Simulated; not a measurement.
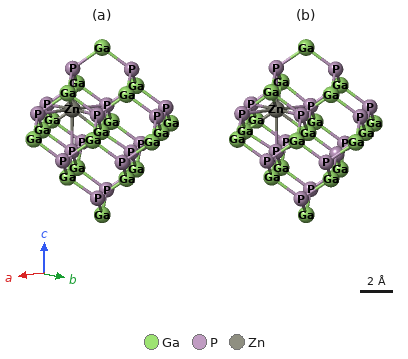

The structure of a defect cell of composition Ga₃₂P₃₂Zn (cell charge +1) before (left) and after (right) a relaxation, at one scale.

A ball-and-stick model of the atoms within 5.8 Å of the atom that moves most (axes of the cell of the calculation (origin shifted)), seen from a free direction.

All numbers below come from DFT, PBEsol, PAW, plane waves. Set-up: plane-wave cutoff 420 eV; k-point mesh 1 × 1 × 1; mesh shifted by (0.25, 0.25, 0.25); collinear spin; atoms relaxed in a fixed cell; force threshold 0.03 eV/Å; at most 80 steps.

What changed between the two?

A Ga atom moves most: 0.18 Å along [−2 2 −1]. By element the largest moves are Ga 0.18 Å, P 0.16 Å, Zn 0.02 Å. The cell stays as it was. Near-neighbour distances that change, for instance: Ga–Zn 2.340 → 2.524 Å, Ga–Zn 2.359 → 2.521 Å, Ga–Zn 2.399 → 2.528 Å, Ga–P 2.305 → 2.428 Å. Among the angles between lasting bonds that change: Ga–P–Ga 108.6° → 117.1°, Ga–P–Ga 108.2° → 116.6°, Ga–P–Ga 110.7° → 116.9°. The energy falls by 0.930 eV per cell of the calculation in 3 geometry steps. The largest force component goes from 1.6 to 0.015 eV/Å.

Limits of the set-up: the cell is charged, on a uniform background, and energies carry no finite-size correction.

Run time: the PBEsol relaxation behind this (65 atoms in its input) needed 9.1 s of wall time on one NVIDIA GB300 GPU, with 8 threads of Arm Neoverse V2. The command was `dft run in.yaml --threads 8 --pin off --max-ram 118750MiB --runs-dir r --events-out ev --progress --plain --backend cuda --devices 0,`. The host was shared, and the program was a development build.
